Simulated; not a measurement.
Molecular dynamics, with input and output: C$_{2}$H$_{5}$ClOSi (part 1 of 2)

C$_{2}$H$_{5}$ClOSi, computed with UKS PBE0-D4/def2-SVP.

It belongs to a series of runs on one base structure; here: dynamics from the start. Figures and captions count atoms from 1; the log counts them from 0 in places.

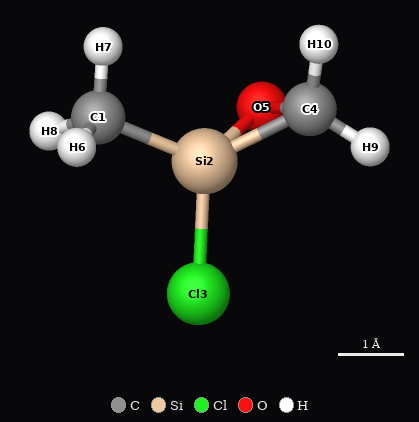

Fig. 1: The starting structure (ball-and-stick view, seen at a tilt; atoms are numbered from 1 in the order of the input).

The input
```yaml
crystal:
  periodic: [false, false, false]
  atoms:
    - { symbol: C, position_ang: [-1.231486, -1.019909, -0.00986] }
    - { symbol: Si, position_ang: [0.452651, -0.261196, -0.035891] }
    - { symbol: Cl, position_ang: [1.90429, -1.692736, 0.232242] }
    - { symbol: C, position_ang: [0.876854, 1.484065, 0.185188] }
    - { symbol: O, position_ang: [0.790191, 0.913279, -1.17524] }
    - { symbol: H, position_ang: [-1.413771, -1.541713, 0.941154] }
    - { symbol: H, position_ang: [-1.991868, -0.2375, -0.146841] }
    - { symbol: H, position_ang: [-1.325883, -1.753755, -0.825038] }
    - { symbol: H, position_ang: [1.895012, 1.792824, 0.46115] }
    - { symbol: H, position_ang: [0.12721, 2.26544, 0.375937] }
magnetization:
  spin_polarized: true
basis:
  gaussian: { orbitals: def2-SVP }
hamiltonian:
  xc: pbe0
  dispersion: d4
md:
  timestep: 0.5
  n_steps: 150
  ensemble: nve_milne
  temperature: 2000.0
  initial_velocities: maxwell_boltzmann
  seed: 211479
  masses: [{ species: H, mass: 3.016 }]
```

Run on 2 threads of Arm Neoverse N1, 98 GiB of memory available, shared host.

Run as:
```bash
dft run input.yaml --threads 2 --pin off --max-ram 3072MiB --backend cpu --events-out ev --progress --plain --runs-dir out
```

Output
```
Engine: dft, aarch64-unknown-linux-gnu
Functional definition: PBE0
  parameter a = 0.25
  parameter kappa = 0.804
  parameter beta = 0.06672455060314922
  exchange = (1 - a)*pbe_x(kappa = kappa, mu = beta*pi^2/3) + a*exact_x
  correlation = pbe_c(beta = beta)
1079 factors; integrals over basis functions are off by at most 3.5e-4 eV
mean field evaluation 1: about -24574.9021 eV, gradient 4.0e1 eV
mean field evaluation 2: about -24566.4574 eV, gradient 6.0e1 eV
mean field evaluation 4: about -24582.2133 eV, gradient 2.4e0 eV
mean field evaluation 8: about -24582.2469 eV, gradient 4.8e-2 eV
mean field -24582.24691202 eV, -903.3809115713 hartree, gradient 2.0e-5 eV, S^2 0.000000; 0 other end points of the search recorded, 0 dependent functions left out
the calculation of the forces begins
reference -24582.24693797 eV, -903.3809125249 hartree; 28, 28 occupied and 75, 75 virtual orbitals, 1079 factors
md step     0: t =     0.00 fs  T =  2000.0 K  F+E_penalty+E_count = -24582.44540641 eV  E_kin = 2.068160 eV  conserved = -24580.37724643 eV  (29 SCF iters)
these checks for a lower state are left out or cut short: starts, cluster_reference, orbital_swaps, neighbouring_geometries, increment
1079 factors; integrals over basis functions are off by at most 3.9e-4 eV
mean field evaluation 16: about -24582.2116 eV, gradient 1.1e0 eV
mean field -24582.22708547 eV, -903.3801829592 hartree, gradient 5.1e-5 eV, S^2 0.000000; 0 other end points of the search recorded, 0 dependent functions left out
the calculation of the forces begins
reference -24582.22711139 eV, -903.3801839115 hartree; 28, 28 occupied and 75, 75 virtual orbitals, 1079 factors
md step     1: t =     0.50 fs  T =  1981.2 K  F+E_penalty+E_count = -24582.42574136 eV  E_kin = 2.048753 eV  conserved = -24580.37698802 eV  (29 SCF iters, 3 dispersion substeps)
[... from here on the SCF iterations and repeated set-up lines of each step are left out, up to the last step ...]
md step     2: t =     1.00 fs  T =  1927.1 K  F+E_penalty+E_count = -24582.37006110 eV  E_kin = 1.992754 eV  conserved = -24580.37730683 eV  (29 SCF iters, 3 dispersion substeps)
md step     3: t =     1.50 fs  T =  1844.5 K  F+E_penalty+E_count = -24582.28468529 eV  E_kin = 1.907343 eV  conserved = -24580.37734184 eV  (29 SCF iters, 3 dispersion substeps)
md step     4: t =     2.00 fs  T =  1740.9 K  F+E_penalty+E_count = -24582.17756010 eV  E_kin = 1.800253 eV  conserved = -24580.37730674 eV  (29 SCF iters, 3 dispersion substeps)
md step     5: t =     2.50 fs  T =  1624.5 K  F+E_penalty+E_count = -24582.05719499 eV  E_kin = 1.679890 eV  conserved = -24580.37730529 eV  (29 SCF iters, 3 dispersion substeps)
md step     6: t =     3.00 fs  T =  1503.3 K  F+E_penalty+E_count = -24581.93182407 eV  E_kin = 1.554484 eV  conserved = -24580.37733959 eV  (29 SCF iters, 3 dispersion substeps)
md step     7: t =     3.50 fs  T =  1384.3 K  F+E_penalty+E_count = -24581.80878333 eV  E_kin = 1.431471 eV  conserved = -24580.37731280 eV  (29 SCF iters, 3 dispersion substeps)
md step     8: t =     4.00 fs  T =  1273.4 K  F+E_penalty+E_count = -24581.69413202 eV  E_kin = 1.316819 eV  conserved = -24580.37731313 eV  (29 SCF iters, 3 dispersion substeps)
md step     9: t =     4.50 fs  T =  1175.1 K  F+E_penalty+E_count = -24581.59243843 eV  E_kin = 1.215103 eV  conserved = -24580.37733539 eV  (30 SCF iters, 3 dispersion substeps)
md step    10: t =     5.00 fs  T =  1092.2 K  F+E_penalty+E_count = -24581.50671537 eV  E_kin = 1.129396 eV  conserved = -24580.37731926 eV  (29 SCF iters, 3 dispersion substeps)
md step    11: t =     5.50 fs  T =  1026.2 K  F+E_penalty+E_count = -24581.43852329 eV  E_kin = 1.061203 eV  conserved = -24580.37731994 eV  (30 SCF iters, 3 dispersion substeps)
md step    12: t =     6.00 fs  T =   977.5 K  F+E_penalty+E_count = -24581.38811182 eV  E_kin = 1.010785 eV  conserved = -24580.37732711 eV  (29 SCF iters, 3 dispersion substeps)
md step    13: t =     6.50 fs  T =   945.1 K  F+E_penalty+E_count = -24581.35459684 eV  E_kin = 0.977275 eV  conserved = -24580.37732228 eV  (30 SCF iters, 3 dispersion substeps)
md step    14: t =     7.00 fs  T =   927.3 K  F+E_penalty+E_count = -24581.33617814 eV  E_kin = 0.958855 eV  conserved = -24580.37732295 eV  (29 SCF iters, 3 dispersion substeps)
md step    15: t =     7.50 fs  T =   921.6 K  F+E_penalty+E_count = -24581.33029427 eV  E_kin = 0.952977 eV  conserved = -24580.37731738 eV  (29 SCF iters, 3 dispersion substeps)
md step    16: t =     8.00 fs  T =   924.9 K  F+E_penalty+E_count = -24581.33374298 eV  E_kin = 0.956420 eV  conserved = -24580.37732291 eV  (30 SCF iters, 3 dispersion substeps)
md step    17: t =     8.50 fs  T =   933.7 K  F+E_penalty+E_count = -24581.34279872 eV  E_kin = 0.965475 eV  conserved = -24580.37732403 eV  (30 SCF iters, 3 dispersion substeps)
md step    18: t =     9.00 fs  T =   943.8 K  F+E_penalty+E_count = -24581.35328645 eV  E_kin = 0.975976 eV  conserved = -24580.37731066 eV  (30 SCF iters, 3 dispersion substeps)
md step    19: t =     9.50 fs  T =   951.0 K  F+E_penalty+E_count = -24581.36068858 eV  E_kin = 0.983364 eV  conserved = -24580.37732426 eV  (30 SCF iters, 3 dispersion substeps)
md step    20: t =    10.00 fs  T =   950.6 K  F+E_penalty+E_count = -24581.36033266 eV  E_kin = 0.983006 eV  conserved = -24580.37732635 eV  (29 SCF iters, 3 dispersion substeps)
md step    21: t =    10.50 fs  T =   938.4 K  F+E_penalty+E_count = -24581.34767364 eV  E_kin = 0.970363 eV  conserved = -24580.37731111 eV  (30 SCF iters, 3 dispersion substeps)
md step    22: t =    11.00 fs  T =   910.4 K  F+E_penalty+E_count = -24581.31875215 eV  E_kin = 0.941424 eV  conserved = -24580.37732783 eV  (30 SCF iters, 3 dispersion substeps)
md step    23: t =    11.50 fs  T =   864.1 K  F+E_penalty+E_count = -24581.27086649 eV  E_kin = 0.893536 eV  conserved = -24580.37733087 eV  (29 SCF iters, 3 dispersion substeps)
md step    24: t =    12.00 fs  T =   798.9 K  F+E_penalty+E_count = -24581.20348163 eV  E_kin = 0.826161 eV  conserved = -24580.37732076 eV  (30 SCF iters, 3 dispersion substeps)
md step    25: t =    12.50 fs  T =   717.5 K  F+E_penalty+E_count = -24581.11931398 eV  E_kin = 0.741977 eV  conserved = -24580.37733714 eV  (30 SCF iters, 3 dispersion substeps)
md step    26: t =    13.00 fs  T =   626.6 K  F+E_penalty+E_count = -24581.02527462 eV  E_kin = 0.647930 eV  conserved = -24580.37734459 eV  (29 SCF iters, 3 dispersion substeps)
md step    27: t =    13.50 fs  T =   537.1 K  F+E_penalty+E_count = -24580.93277930 eV  E_kin = 0.555430 eV  conserved = -24580.37734953 eV  (30 SCF iters, 3 dispersion substeps)
md step    28: t =    14.00 fs  T =   463.6 K  F+E_penalty+E_count = -24580.85672303 eV  E_kin = 0.479361 eV  conserved = -24580.37736217 eV  (30 SCF iters, 3 dispersion substeps)
md step    29: t =    14.50 fs  T =   420.9 K  F+E_penalty+E_count = -24580.81261392 eV  E_kin = 0.435243 eV  conserved = -24580.37737055 eV  (27 SCF iters, 3 dispersion substeps)
md step    30: t =    15.00 fs  T =   420.6 K  F+E_penalty+E_count = -24580.81231735 eV  E_kin = 0.434935 eV  conserved = -24580.37738242 eV  (28 SCF iters, 3 dispersion substeps)
md step    31: t =    15.50 fs  T =   466.6 K  F+E_penalty+E_count = -24580.85988451 eV  E_kin = 0.482512 eV  conserved = -24580.37737227 eV  (28 SCF iters, 3 dispersion substeps)
md step    32: t =    16.00 fs  T =   553.2 K  F+E_penalty+E_count = -24580.94946328 eV  E_kin = 0.572098 eV  conserved = -24580.37736548 eV  (29 SCF iters, 3 dispersion substeps)
md step    33: t =    16.50 fs  T =   666.5 K  F+E_penalty+E_count = -24581.06660151 eV  E_kin = 0.689231 eV  conserved = -24580.37737045 eV  (29 SCF iters, 3 dispersion substeps)
md step    34: t =    17.00 fs  T =   788.2 K  F+E_penalty+E_count = -24581.19237179 eV  E_kin = 0.815036 eV  conserved = -24580.37733611 eV  (30 SCF iters, 3 dispersion substeps)
md step    35: t =    17.50 fs  T =   900.4 K  F+E_penalty+E_count = -24581.30837851 eV  E_kin = 0.931054 eV  conserved = -24580.37732405 eV  (30 SCF iters, 3 dispersion substeps)
md step    36: t =    18.00 fs  T =   989.6 K  F+E_penalty+E_count = -24581.40068762 eV  E_kin = 1.023350 eV  conserved = -24580.37733759 eV  (30 SCF iters, 3 dispersion substeps)
md step    37: t =    18.50 fs  T =  1048.6 K  F+E_penalty+E_count = -24581.46163665 eV  E_kin = 1.084325 eV  conserved = -24580.37731121 eV  (29 SCF iters, 3 dispersion substeps)
md step    38: t =    19.00 fs  T =  1075.7 K  F+E_penalty+E_count = -24581.48969946 eV  E_kin = 1.112387 eV  conserved = -24580.37731290 eV  (29 SCF iters, 3 dispersion substeps)
md step    39: t =    19.50 fs  T =  1074.2 K  F+E_penalty+E_count = -24581.48815797 eV  E_kin = 1.110825 eV  conserved = -24580.37733298 eV  (29 SCF iters, 3 dispersion substeps)
md step    40: t =    20.00 fs  T =  1050.2 K  F+E_penalty+E_count = -24581.46334087 eV  E_kin = 1.086025 eV  conserved = -24580.37731543 eV  (31 SCF iters, 3 dispersion substeps)
md step    41: t =    20.50 fs  T =  1011.2 K  F+E_penalty+E_count = -24581.42300426 eV  E_kin = 1.045686 eV  conserved = -24580.37731867 eV  (29 SCF iters, 3 dispersion substeps)
md step    42: t =    21.00 fs  T =   964.9 K  F+E_penalty+E_count = -24581.37506349 eV  E_kin = 0.997734 eV  conserved = -24580.37732982 eV  (29 SCF iters, 3 dispersion substeps)
md step    43: t =    21.50 fs  T =   918.1 K  F+E_penalty+E_count = -24581.32675002 eV  E_kin = 0.949428 eV  conserved = -24580.37732215 eV  (30 SCF iters, 3 dispersion substeps)
md step    44: t =    22.00 fs  T =   877.0 K  F+E_penalty+E_count = -24581.28417879 eV  E_kin = 0.906855 eV  conserved = -24580.37732395 eV  (29 SCF iters, 3 dispersion substeps)
md step    45: t =    22.50 fs  T =   846.0 K  F+E_penalty+E_count = -24581.25215979 eV  E_kin = 0.874837 eV  conserved = -24580.37732328 eV  (29 SCF iters, 3 dispersion substeps)
md step    46: t =    23.00 fs  T =   828.6 K  F+E_penalty+E_count = -24581.23417867 eV  E_kin = 0.856850 eV  conserved = -24580.37732827 eV  (29 SCF iters, 3 dispersion substeps)
md step    47: t =    23.50 fs  T =   827.0 K  F+E_penalty+E_count = -24581.23248688 eV  E_kin = 0.855159 eV  conserved = -24580.37732834 eV  (30 SCF iters, 3 dispersion substeps)
md step    48: t =    24.00 fs  T =   842.1 K  F+E_penalty+E_count = -24581.24815565 eV  E_kin = 0.870840 eV  conserved = -24580.37731578 eV  (29 SCF iters, 3 dispersion substeps)
md step    49: t =    24.50 fs  T =   874.0 K  F+E_penalty+E_count = -24581.28110920 eV  E_kin = 0.903777 eV  conserved = -24580.37733207 eV  (29 SCF iters, 3 dispersion substeps)
md step    50: t =    25.00 fs  T =   921.4 K  F+E_penalty+E_count = -24581.33015293 eV  E_kin = 0.952823 eV  conserved = -24580.37732975 eV  (29 SCF iters, 3 dispersion substeps)
md step    51: t =    25.50 fs  T =   982.2 K  F+E_penalty+E_count = -24581.39294536 eV  E_kin = 1.015637 eV  conserved = -24580.37730801 eV  (30 SCF iters, 3 dispersion substeps)
md step    52: t =    26.00 fs  T =  1052.8 K  F+E_penalty+E_count = -24581.46598270 eV  E_kin = 1.088649 eV  conserved = -24580.37733348 eV  (29 SCF iters, 3 dispersion substeps)
md step    53: t =    26.50 fs  T =  1128.8 K  F+E_penalty+E_count = -24581.54463206 eV  E_kin = 1.167302 eV  conserved = -24580.37732984 eV  (29 SCF iters, 3 dispersion substeps)
md step    54: t =    27.00 fs  T =  1204.8 K  F+E_penalty+E_count = -24581.62321373 eV  E_kin = 1.245910 eV  conserved = -24580.37730391 eV  (29 SCF iters, 3 dispersion substeps)
md step    55: t =    27.50 fs  T =  1274.5 K  F+E_penalty+E_count = -24581.69522289 eV  E_kin = 1.317888 eV  conserved = -24580.37733522 eV  (29 SCF iters, 3 dispersion substeps)
md step    56: t =    28.00 fs  T =  1331.1 K  F+E_penalty+E_count = -24581.75374803 eV  E_kin = 1.376416 eV  conserved = -24580.37733192 eV  (29 SCF iters, 3 dispersion substeps)
md step    57: t =    28.50 fs  T =  1368.2 K  F+E_penalty+E_count = -24581.79214813 eV  E_kin = 1.414841 eV  conserved = -24580.37730719 eV  (29 SCF iters, 3 dispersion substeps)
md step    58: t =    29.00 fs  T =  1380.7 K  F+E_penalty+E_count = -24581.80506775 eV  E_kin = 1.427728 eV  conserved = -24580.37733955 eV  (29 SCF iters, 3 dispersion substeps)
md step    59: t =    29.50 fs  T =  1365.9 K  F+E_penalty+E_count = -24581.78974947 eV  E_kin = 1.412411 eV  conserved = -24580.37733846 eV  (29 SCF iters, 3 dispersion substeps)
md step    60: t =    30.00 fs  T =  1325.0 K  F+E_penalty+E_count = -24581.74745046 eV  E_kin = 1.370129 eV  conserved = -24580.37732113 eV  (29 SCF iters, 3 dispersion substeps)
md step    61: t =    30.50 fs  T =  1264.0 K  F+E_penalty+E_count = -24581.68447710 eV  E_kin = 1.307125 eV  conserved = -24580.37735241 eV  (29 SCF iters, 3 dispersion substeps)
md step    62: t =    31.00 fs  T =  1194.0 K  F+E_penalty+E_count = -24581.61209186 eV  E_kin = 1.234735 eV  conserved = -24580.37735696 eV  (30 SCF iters, 3 dispersion substeps)
md step    63: t =    31.50 fs  T =  1128.9 K  F+E_penalty+E_count = -24581.54471115 eV  E_kin = 1.167362 eV  conserved = -24580.37734883 eV  (29 SCF iters, 3 dispersion substeps)
md step    64: t =    32.00 fs  T =  1082.1 K  F+E_penalty+E_count = -24581.49638831 eV  E_kin = 1.119018 eV  conserved = -24580.37737000 eV  (29 SCF iters, 3 dispersion substeps)
md step    65: t =    32.50 fs  T =  1063.0 K  F+E_penalty+E_count = -24581.47664818 eV  E_kin = 1.099277 eV  conserved = -24580.37737127 eV  (29 SCF iters, 3 dispersion substeps)
md step    66: t =    33.00 fs  T =  1073.6 K  F+E_penalty+E_count = -24581.48756082 eV  E_kin = 1.110200 eV  conserved = -24580.37736112 eV  (29 SCF iters, 3 dispersion substeps)
md step    67: t =    33.50 fs  T =  1108.3 K  F+E_penalty+E_count = -24581.52346545 eV  E_kin = 1.146105 eV  conserved = -24580.37736012 eV  (29 SCF iters, 3 dispersion substeps)
md step    68: t =    34.00 fs  T =  1156.6 K  F+E_penalty+E_count = -24581.57335699 eV  E_kin = 1.196007 eV  conserved = -24580.37735014 eV  (29 SCF iters, 3 dispersion substeps)
md step    69: t =    34.50 fs  T =  1206.2 K  F+E_penalty+E_count = -24581.62460760 eV  E_kin = 1.247271 eV  conserved = -24580.37733705 eV  (29 SCF iters, 3 dispersion substeps)
md step    70: t =    35.00 fs  T =  1246.5 K  F+E_penalty+E_count = -24581.66626291 eV  E_kin = 1.288936 eV  conserved = -24580.37732730 eV  (29 SCF iters, 3 dispersion substeps)
md step    71: t =    35.50 fs  T =  1270.3 K  F+E_penalty+E_count = -24581.69090075 eV  E_kin = 1.313575 eV  conserved = -24580.37732568 eV  (30 SCF iters, 3 dispersion substeps)
md step    72: t =    36.00 fs  T =  1274.3 K  F+E_penalty+E_count = -24581.69503789 eV  E_kin = 1.317712 eV  conserved = -24580.37732622 eV  (29 SCF iters, 3 dispersion substeps)
md step    73: t =    36.50 fs  T =  1258.4 K  F+E_penalty+E_count = -24581.67856461 eV  E_kin = 1.301245 eV  conserved = -24580.37731955 eV  (30 SCF iters, 3 dispersion substeps)
md step    74: t =    37.00 fs  T =  1224.7 K  F+E_penalty+E_count = -24581.64378819 eV  E_kin = 1.266465 eV  conserved = -24580.37732299 eV  (29 SCF iters, 3 dispersion substeps)
md step    75: t =    37.50 fs  T =  1177.0 K  F+E_penalty+E_count = -24581.59448040 eV  E_kin = 1.217154 eV  conserved = -24580.37732614 eV  (29 SCF iters, 3 dispersion substeps)
md step    76: t =    38.00 fs  T =  1119.6 K  F+E_penalty+E_count = -24581.53510676 eV  E_kin = 1.157788 eV  conserved = -24580.37731864 eV  (29 SCF iters, 3 dispersion substeps)
md step    77: t =    38.50 fs  T =  1057.0 K  F+E_penalty+E_count = -24581.47029651 eV  E_kin = 1.092975 eV  conserved = -24580.37732149 eV  (29 SCF iters, 3 dispersion substeps)
md step    78: t =    39.00 fs  T =   993.3 K  F+E_penalty+E_count = -24581.40451747 eV  E_kin = 1.027193 eV  conserved = -24580.37732420 eV  (29 SCF iters, 3 dispersion substeps)
md step    79: t =    39.50 fs  T =   932.8 K  F+E_penalty+E_count = -24581.34190113 eV  E_kin = 0.964582 eV  conserved = -24580.37731866 eV  (30 SCF iters, 3 dispersion substeps)
md step    80: t =    40.00 fs  T =   878.9 K  F+E_penalty+E_count = -24581.28615757 eV  E_kin = 0.908837 eV  conserved = -24580.37732081 eV  (31 SCF iters, 3 dispersion substeps)
md step    81: t =    40.50 fs  T =   834.7 K  F+E_penalty+E_count = -24581.24050467 eV  E_kin = 0.863182 eV  conserved = -24580.37732265 eV  (31 SCF iters, 3 dispersion substeps)
md step    82: t =    41.00 fs  T =   802.9 K  F+E_penalty+E_count = -24581.20760560 eV  E_kin = 0.830285 eV  conserved = -24580.37732085 eV  (31 SCF iters, 3 dispersion substeps)
md step    83: t =    41.50 fs  T =   785.4 K  F+E_penalty+E_count = -24581.18949078 eV  E_kin = 0.812169 eV  conserved = -24580.37732150 eV  (31 SCF iters, 3 dispersion substeps)
md step    84: t =    42.00 fs  T =   783.4 K  F+E_penalty+E_count = -24581.18745783 eV  E_kin = 0.810135 eV  conserved = -24580.37732249 eV  (29 SCF iters, 3 dispersion substeps)
md step    85: t =    42.50 fs  T =   797.5 K  F+E_penalty+E_count = -24581.20197433 eV  E_kin = 0.824652 eV  conserved = -24580.37732264 eV  (27 SCF iters, 3 dispersion substeps)
md step    86: t =    43.00 fs  T =   827.1 K  F+E_penalty+E_count = -24581.23258950 eV  E_kin = 0.855268 eV  conserved = -24580.37732107 eV  (27 SCF iters, 3 dispersion substeps)
md step    87: t =    43.50 fs  T =   870.9 K  F+E_penalty+E_count = -24581.27786346 eV  E_kin = 0.900542 eV  conserved = -24580.37732160 eV  (31 SCF iters, 3 dispersion substeps)
md step    88: t =    44.00 fs  T =   926.4 K  F+E_penalty+E_count = -24581.33533715 eV  E_kin = 0.958015 eV  conserved = -24580.37732248 eV  (31 SCF iters, 3 dispersion substeps)
md step    89: t =    44.50 fs  T =   990.5 K  F+E_penalty+E_count = -24581.40155519 eV  E_kin = 1.024235 eV  conserved = -24580.37732003 eV  (31 SCF iters, 3 dispersion substeps)
md step    90: t =    45.00 fs  T =  1058.8 K  F+E_penalty+E_count = -24581.47216769 eV  E_kin = 1.094846 eV  conserved = -24580.37732194 eV  (31 SCF iters, 3 dispersion substeps)
md step    91: t =    45.50 fs  T =  1126.4 K  F+E_penalty+E_count = -24581.54214841 eV  E_kin = 1.164826 eV  conserved = -24580.37732276 eV  (31 SCF iters, 3 dispersion substeps)
md step    92: t =    46.00 fs  T =  1188.3 K  F+E_penalty+E_count = -24581.60615431 eV  E_kin = 1.228834 eV  conserved = -24580.37732055 eV  (31 SCF iters, 3 dispersion substeps)
md step    93: t =    46.50 fs  T =  1239.5 K  F+E_penalty+E_count = -24581.65905662 eV  E_kin = 1.281731 eV  conserved = -24580.37732532 eV  (31 SCF iters, 3 dispersion substeps)
md step    94: t =    47.00 fs  T =  1275.8 K  F+E_penalty+E_count = -24581.69661861 eV  E_kin = 1.319292 eV  conserved = -24580.37732620 eV  (31 SCF iters, 3 dispersion substeps)
md step    95: t =    47.50 fs  T =  1294.8 K  F+E_penalty+E_count = -24581.71621053 eV  E_kin = 1.338885 eV  conserved = -24580.37732582 eV  (32 SCF iters, 3 dispersion substeps)
md step    96: t =    48.00 fs  T =  1295.9 K  F+E_penalty+E_count = -24581.71738425 eV  E_kin = 1.340050 eV  conserved = -24580.37733446 eV  (31 SCF iters, 3 dispersion substeps)
md step    97: t =    48.50 fs  T =  1281.0 K  F+E_penalty+E_count = -24581.70203463 eV  E_kin = 1.324700 eV  conserved = -24580.37733454 eV  (31 SCF iters, 3 dispersion substeps)
md step    98: t =    49.00 fs  T =  1253.9 K  F+E_penalty+E_count = -24581.67395426 eV  E_kin = 1.296618 eV  conserved = -24580.37733642 eV  (31 SCF iters, 3 dispersion substeps)
md step    99: t =    49.50 fs  T =  1218.9 K  F+E_penalty+E_count = -24581.63782438 eV  E_kin = 1.260477 eV  conserved = -24580.37734729 eV  (31 SCF iters, 3 dispersion substeps)
md step   100: t =    50.00 fs  T =  1180.4 K  F+E_penalty+E_count = -24581.59799561 eV  E_kin = 1.220652 eV  conserved = -24580.37734322 eV  (31 SCF iters, 3 dispersion substeps)
md step   101: t =    50.50 fs  T =  1141.4 K  F+E_penalty+E_count = -24581.55761803 eV  E_kin = 1.180274 eV  conserved = -24580.37734400 eV  (31 SCF iters, 3 dispersion substeps)
md step   102: t =    51.00 fs  T =  1103.6 K  F+E_penalty+E_count = -24581.51854456 eV  E_kin = 1.141191 eV  conserved = -24580.37735390 eV  (31 SCF iters, 3 dispersion substeps)
md step   103: t =    51.50 fs  T =  1068.2 K  F+E_penalty+E_count = -24581.48190321 eV  E_kin = 1.104561 eV  conserved = -24580.37734258 eV  (31 SCF iters, 3 dispersion substeps)
md step   104: t =    52.00 fs  T =  1036.1 K  F+E_penalty+E_count = -24581.44876624 eV  E_kin = 1.071424 eV  conserved = -24580.37734181 eV  (31 SCF iters, 3 dispersion substeps)
```

Time and hardware: the PBE0-D4/def2-SVP dynamics run behind this (10 atoms in its input) needed 17 min of wall time on 2 threads of Arm Neoverse N1. The machine was shared, and the program was a development build.
